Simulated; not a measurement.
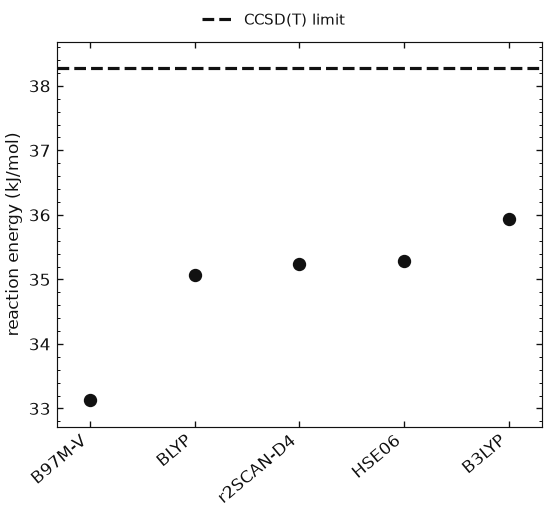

Electronic reaction energy of CH₄ClFOSi (C[Si](O)(F)Cl) + CH₅CdNS (C[S][Cd][NH2]) → CH₆ClNOSi (C[Si](N)(O)Cl) + CH₃CdFS (C[S][Cd][F]) (SMILES in brackets) at several levels (functionals in def2-TZVPP unless a basis is named), isolated molecules at PBE0-D4 triple-zeta geometries, minima by their frequencies, no zero-point or thermal terms. The line is frozen-core CCSD(T) at the basis limit (MP2 extrapolated from triple and quadruple zeta, plus CCSD(T) less MP2 in a smaller set). No dispersion term is added to BLYP, HSE06 and B3LYP. Core potentials past Kr. The limit lies 7.9 kJ/mol from CCSD(T)/def2-TZVPP, so the line itself is uncertain by a part of that.

Which level comes closest to the line (CCSD(T) limit), and which misses most?

Closest B3LYP (35.9 kJ/mol), against 38.3 kJ/mol; farthest B97M-V (33.1 kJ/mol).

What range do the values span, the line included?

From 33.1 kJ/mol (B97M-V) to 38.3 kJ/mol (CCSD(T) limit).

Caveats: outer-core shells are correlated without core-valence functions, which makes the correlated values less sure; one conformer of each flexible molecule.
